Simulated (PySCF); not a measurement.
Geometry relaxation, with input and output: SiHCl (charge +1)

SiHCl, charge +1, multiplicity 2, computed with HF/6-31G*, UHF (PySCF 2.14.0).

The atoms were displaced at random from an optimised geometry. The geometry is that of the parent species in another charge or spin state. Figures and captions count atoms from 1; the log counts them from 0 in places.

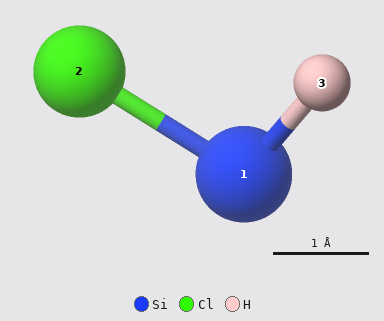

**Figure 1.** The starting structure (ball-and-stick view, seen at an oblique angle; atoms are numbered from 1 in the order of the input). Bond lengths as drawn: Cl–Si 2.04 Å and H–Si 1.49 Å.

The input (job.py)
```python
from pyscf import gto, scf, symm
from pyscf.hessian import thermo
from pyscf.geomopt.geometric_solver import kernel as optimise

system = gto.Mole()
system.atom = '''
Si  -0.530763   0.538054  -0.210158
Cl   1.272964   0.374511   0.731018
H   -0.727706  -0.919403  -0.466546
'''
system.verbose = 3
system.max_memory = 1860
system.spin = 1
system.charge = 1
system.basis = '6-31g*'
system.build()

mf = scf.UHF(system)
mf.conv_tol = 1e-10
mf = mf.newton()
converged, mol_eq = optimise(mf, maxsteps=80)
print('converged:', converged)
print(mol_eq.tostring())

mf.reset(mol_eq)
system = mol_eq
mf.kernel()
etot = mf.e_tot
print(f'total energy: {etot:.8f} hartree')
hess = mf.Hessian().kernel()
modes = thermo.harmonic_analysis(system, hess)
thermo.dump_normal_mode(system, modes)
symm.geom.TOLERANCE = 1e-3  # for the symmetry number
th = thermo.thermo(mf, modes['freq_au'], 298.15, 101325)
thermo.dump_thermo(system, th)
```

Machine: 1 thread of Arm Neoverse V2, 112 GiB of memory available, shared host.

Command:
```bash
OMP_NUM_THREADS=1 python job.py
```

Log
```
[file] SyntaxWarning: invalid escape sequence '\W'
  S = {(paw_set(r)[0], bool(re.search(r"spin_orbit\W+true|paw_fr", str((r.get("files") or {}).get("input") or "")) or re.search("(?i)spin.orbit\W+(value\W+)?(true|yes)|value\W+spin-orbit", json.dumps(r.get("inputs"), default=str)))) for r in records}

#|     Arguments passed to driver run_optimizer():      |#
customengine              <pyscf.geomopt.geometric_solver.PySCFEngine object>
maxiter                   80
----------------------------------------------------------
Custom engine selected.
Bonds will be generated from interatomic distances less than 1.20 times sum of covalent radii
9 internal coordinates being used (instead of 9 Cartesians)
Internal coordinate system (atoms numbered from 1):
Distance 1-2
Distance 1-3
Angle 2-1-3
Translation-X 1-3
Translation-Y 1-3
Translation-Z 1-3
Rotation-A 1-3
Rotation-B 1-3
Rotation-C 1-3
<class 'geometric.internal.Distance'> : 2
<class 'geometric.internal.Angle'> : 1
<class 'geometric.internal.TranslationX'> : 1
<class 'geometric.internal.TranslationY'> : 1
<class 'geometric.internal.TranslationZ'> : 1
<class 'geometric.internal.RotationA'> : 1
<class 'geometric.internal.RotationB'> : 1
<class 'geometric.internal.RotationC'> : 1
> ===== Optimization Info: ====
> Job type: Energy minimization
> Maximum number of optimization cycles: 80
> Initial / maximum trust radius (Angstrom): 0.100 / 0.300
> Convergence Criteria:
> Will converge when all 5 criteria are reached:
>  |Delta-E| < 1.00e-06
>  RMS-Grad  < 3.00e-04
>  Max-Grad  < 4.50e-04
>  RMS-Disp  < 1.20e-03
>  Max-Disp  < 1.80e-03
> === End Optimization Info ===

Geometry optimization cycle 1
Cartesian coordinates (Angstrom)
 Atom        New coordinates             dX        dY        dZ
  Si  -0.530763   0.538054  -0.210158    0.000000  0.000000  0.000000
  Cl   1.272964   0.374511   0.731018    0.000000  0.000000  0.000000
   H  -0.727706  -0.919403  -0.466546    0.000000  0.000000  0.000000

WARN: Mole.unit (angstrom) is changed to Bohr

WARN: HOMO -0.206750077004112 >= LUMO -0.206750077004112

converged SCF energy = -748.650782425992  <S^2> = 0.76576218  2S+1 = 2.0157005
--------------- SecondOrderUHF_Scanner gradients ---------------
         x                y                z
0 Si    -0.0439635072     0.0239712558    -0.0208589000
1 Cl     0.0271177698    -0.0168482868     0.0126515419
2 H     0.0168457374    -0.0071229690     0.0082073581
----------------------------------------------
cycle 1: E = -748.650782426  dE = -748.651  norm(grad) = 0.0672583
Step    0 : Gradient = 3.883e-02/5.424e-02 (rms/max) Energy = -748.6507824260
Hessian Eigenvalues: 5.00000e-02 5.00000e-02 5.00000e-02 ... 1.60000e-01 1.71791e-01 3.02806e-01

Geometry optimization cycle 2
Cartesian coordinates (Angstrom)
 Atom        New coordinates             dX        dY        dZ
  Si  -0.464244   0.472563  -0.181640    0.066519 -0.065491  0.028518
  Cl   1.304806   0.450010   0.755795    0.031842  0.075499  0.024777
   H  -0.826067  -0.929411  -0.519841   -0.098361 -0.010008 -0.053295
converged SCF energy = -748.660698568125  <S^2> = 0.76176691  2S+1 = 2.0117325
--------------- SecondOrderUHF_Scanner gradients ---------------
         x                y                z
0 Si    -0.0249167898     0.0129046750    -0.0118929483
1 Cl     0.0183179583    -0.0067265684     0.0090307328
2 H     0.0065988314    -0.0061781066     0.0028622155
----------------------------------------------
cycle 2: E = -748.660698568  dE = -0.00991614  norm(grad) = 0.0384847
Step    1 : Displace = 9.911e-02/1.123e-01 (rms/max) Trust = 1.000e-01 (=) Grad = 2.222e-02/3.048e-02 (rms/max) E (change) = -748.6606985681 (-9.916e-03) Quality = 1.054
Hessian Eigenvalues: 5.00000e-02 5.00000e-02 5.00000e-02 ... 1.50576e-01 1.76521e-01 2.73651e-01

Geometry optimization cycle 3
Cartesian coordinates (Angstrom)
 Atom        New coordinates             dX        dY        dZ
  Si  -0.401989   0.407228  -0.155371    0.062255 -0.065335  0.026269
  Cl   1.309453   0.504790   0.763968    0.004647  0.054780  0.008173
   H  -0.892970  -0.918856  -0.554283   -0.066902  0.010555 -0.034442
converged SCF energy = -748.663715636487  <S^2> = 0.75916564  2S+1 = 2.0091447
--------------- SecondOrderUHF_Scanner gradients ---------------
         x                y                z
0 Si     0.0040002005    -0.0017024700     0.0019477749
1 Cl    -0.0047495453    -0.0002820999    -0.0025525070
2 H     0.0007493448     0.0019845699     0.0006047322
----------------------------------------------
cycle 3: E = -748.663715636  dE = -0.00301707  norm(grad) = 0.00753078
Step    2 : Displace = 7.681e-02/9.399e-02 (rms/max) Trust = 1.414e-01 (+) Grad = 4.348e-03/5.399e-03 (rms/max) E (change) = -748.6637156365 (-3.017e-03) Quality = 0.923
Hessian Eigenvalues: 5.00000e-02 5.00000e-02 5.00000e-02 ... 1.56831e-01 1.74018e-01 2.92957e-01

Geometry optimization cycle 4
Cartesian coordinates (Angstrom)
 Atom        New coordinates             dX        dY        dZ
  Si  -0.405174   0.410248  -0.156749   -0.003185  0.003020 -0.001377
  Cl   1.315350   0.505988   0.767226    0.005896  0.001198  0.003257
   H  -0.895681  -0.923074  -0.556163   -0.002711 -0.004218 -0.001880
converged SCF energy = -748.663776932897  <S^2> = 0.75950045  2S+1 = 2.009478
--------------- SecondOrderUHF_Scanner gradients ---------------
         x                y                z
0 Si    -0.0001006719     0.0003855441    -0.0000133340
1 Cl     0.0000926730    -0.0000863555     0.0000402391
2 H     0.0000079988    -0.0002991886    -0.0000269052
----------------------------------------------
cycle 4: E = -748.663776933  dE = -6.12964e-05  norm(grad) = 0.000516646
Step    3 : Displace = 5.676e-03/6.839e-03 (rms/max) Trust = 2.000e-01 (+) Grad = 2.983e-04/3.987e-04 (rms/max) E (change) = -748.6637769329 (-6.130e-05) Quality = 0.943
Hessian Eigenvalues: 5.00000e-02 5.00000e-02 5.00000e-02 ... 1.60995e-01 1.81769e-01 2.86598e-01

Geometry optimization cycle 5
Cartesian coordinates (Angstrom)
 Atom        New coordinates             dX        dY        dZ
  Si  -0.404657   0.409224  -0.156581    0.000517 -0.001024  0.000168
  Cl   1.315540   0.506588   0.767389    0.000190  0.000601  0.000164
   H  -0.896388  -0.922650  -0.556494   -0.000707  0.000424 -0.000331
converged SCF energy = -748.663777532397  <S^2> = 0.75945736  2S+1 = 2.0094351
--------------- SecondOrderUHF_Scanner gradients ---------------
         x                y                z
0 Si    -0.0000212129     0.0000053490    -0.0000107121
1 Cl     0.0000061004    -0.0000099171     0.0000022081
2 H     0.0000151125     0.0000045681     0.0000085040
----------------------------------------------
cycle 5: E = -748.663777532  dE = -5.995e-07  norm(grad) = 3.24863e-05
```

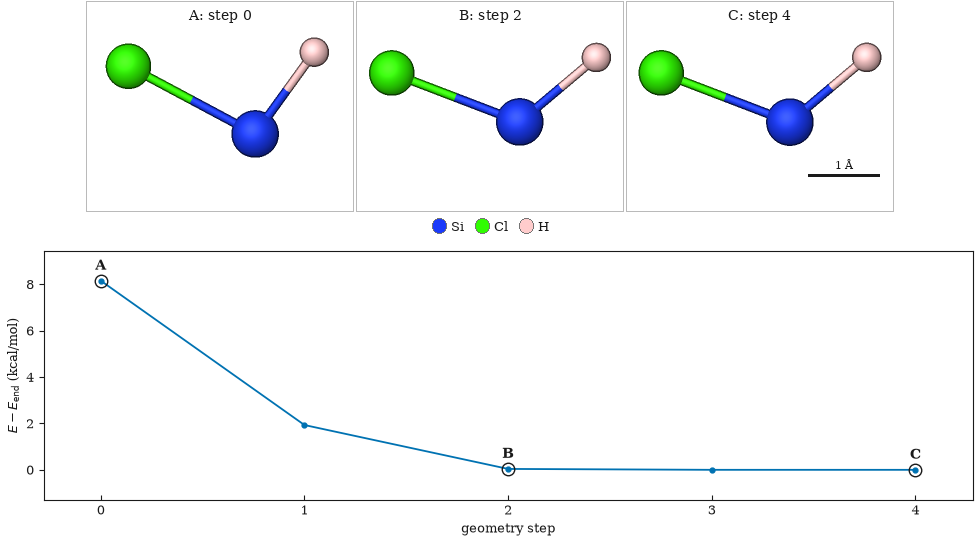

**Figure 2.** Frames of the relaxation (ball-and-stick view, seen at a tilt) above the curves, on which the letters mark them (steps are counted from 0).

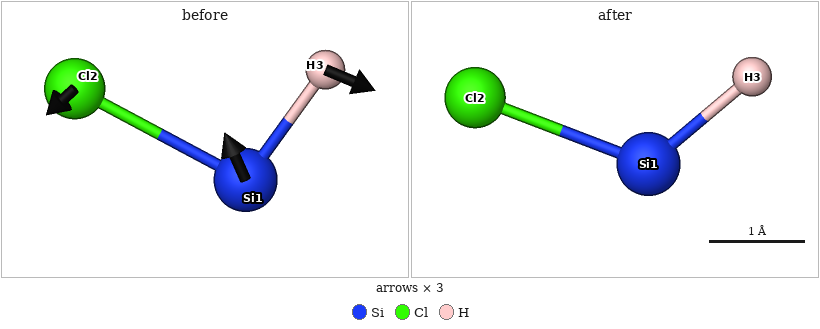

**Figure 3.** Before (left) and after (right) the relaxation, at one scale (ball-and-stick view, seen at a tilt). The black arrows give the displacements, magnified 3 times. The energy falls by 8.15 kcal/mol in 4 geometry steps. Largest force component: 2.3 eV/Å at the start, 0.0011 eV/Å at the end. The largest moves after the best rigid fit, 0.19 Å, are those of Si1 and H3. By element the largest moves are H 0.19 Å, Si 0.19 Å, Cl 0.14 Å. Distances before and after: Si1–Cl2 2.041 → 1.955 Å, Si1–H3 1.493 → 1.475 Å. Among the angles that change: Cl2–Si1–H3 96.8° → 117.8°. (Atoms are counted from 1 in the order of the input.)

```
Step    4 : Displace = 9.224e-04/1.166e-03 (rms/max) Trust = 2.828e-01 (+) Grad = 1.876e-05/2.436e-05 (rms/max) E (change) = -748.6637775324 (-5.995e-07) Quality = 1.057
Hessian Eigenvalues: 5.00000e-02 5.00000e-02 5.00000e-02 ... 1.60995e-01 1.81769e-01 2.86598e-01
Converged! =D

converged: True
Si         -0.40465715        0.40922363       -0.15658104
Cl          1.31554014        0.50658837        0.76738919
H          -0.89638799       -0.92265000       -0.55649415

WARN: HOMO -0.172640292255541 >= LUMO -0.172640292255541

converged SCF energy = -748.663777532386  <S^2> = 0.75945716  2S+1 = 2.0094349
total energy: -748.66377753 hartree
Mode                                 0                   1                   2
Irrep
Freq [cm^-1]                      676.4415            749.7720           2336.4283
Reduced mass [au]                   4.5879              1.3509              1.0439
Force const [Dyne/A]                1.2369              0.4474              3.3574
Char temp [K]                     973.2488           1078.7550           3361.6001
Normal mode                   x     y     z       x     y     z       x     y     z
       0  Si                 0.10  0.02  0.06   -0.07  0.03 -0.03   -0.01 -0.03 -0.01
       1  Cl                -0.09 -0.01 -0.05    0.04 -0.02  0.02    0.00  0.00  0.00
       2   H                 0.38 -0.11  0.19    0.70 -0.36  0.33    0.33  0.88  0.27
temperature 298.1500 [K]
pressure 101325.00 [Pa]
Rotational constants [GHz] 315.31337 8.00633 7.80807
Symmetry number 1
Zero-point energy (ZPE) 0.00857 [Eh]   22505.596 [J/mol]
                           tot       elec      trans        rot        vib
Entropy [J/mol/K]       253.994      5.763    160.719     85.052      2.460
Cv [J/mol/K]             31.702      0.000     12.472     12.472      6.758
Cp [J/mol/K]             40.016      0.000     20.786     12.472      6.758
Internal energy [J/mol]                      3718.434   3718.434  23074.851
Internal energy [Eh]   -748.65216  -748.66378
Enthalpy [J/mol]                             6197.391   3718.434  23074.851
Enthalpy [Eh]          -748.65121
Gibbs free energy [J/mol]                  -41721.125 -21639.672  22341.526
Gibbs free energy [Eh] -748.68006
```

Trajectory as extended XYZ (Å, eV, eV/Å), 5 frames, from step=0 to step=4
```
3
Properties=species:S:1:pos:R:3:forces:R:3 step=0 energy=-20371.82560
Si   -0.5308    0.5381   -0.2102    2.2607  -1.2327   1.0726
Cl    1.2730    0.3745    0.7310   -1.3945   0.8664  -0.6506
H    -0.7277   -0.9194   -0.4665   -0.8662   0.3663  -0.4220
3
Properties=species:S:1:pos:R:3:forces:R:3 step=1 energy=-20372.09544
Si   -0.4642    0.4726   -0.1816    1.2813  -0.6636   0.6116
Cl    1.3048    0.4500    0.7558   -0.9419   0.3459  -0.4644
H    -0.8261   -0.9294   -0.5198   -0.3393   0.3177  -0.1472
3
Properties=species:S:1:pos:R:3:forces:R:3 step=2 energy=-20372.17753
Si   -0.4020    0.4072   -0.1554   -0.2057   0.0875  -0.1002
Cl    1.3095    0.5048    0.7640    0.2442   0.0145   0.1313
H    -0.8930   -0.9189   -0.5543   -0.0385  -0.1021  -0.0311
3
Properties=species:S:1:pos:R:3:forces:R:3 step=3 energy=-20372.17920
Si   -0.4052    0.4102   -0.1567    0.0052  -0.0198   0.0007
Cl    1.3154    0.5060    0.7672   -0.0048   0.0044  -0.0021
H    -0.8957   -0.9231   -0.5562   -0.0004   0.0154   0.0014
3
Properties=species:S:1:pos:R:3:forces:R:3 step=4 energy=-20372.17922
Si   -0.4047    0.4092   -0.1566    0.0011  -0.0003   0.0006
Cl    1.3155    0.5066    0.7674   -0.0003   0.0005  -0.0001
H    -0.8964   -0.9226   -0.5565   -0.0008  -0.0002  -0.0004
```

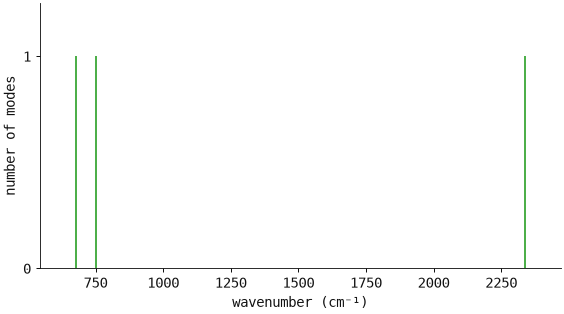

**Figure 4.** Harmonic vibrational wavenumbers from the force constants; neighbouring modes closer than 8 cm⁻¹ are counted in one stick. 3 modes from 676 to 2336 cm⁻¹, none imaginary.

Results in brief

```csv
quantity,value
outcome,converged
total energy,−748.663778 hartree
basis functions,38
⟨S²⟩,0.759
zero-point energy,0.008572 hartree
"wavenumbers, lowest and highest",676 and 2336 cm⁻¹
wall time,12 s
peak memory,0.14 GiB
```

Further notes kept with the run: dipole of an ion depends on the origin.
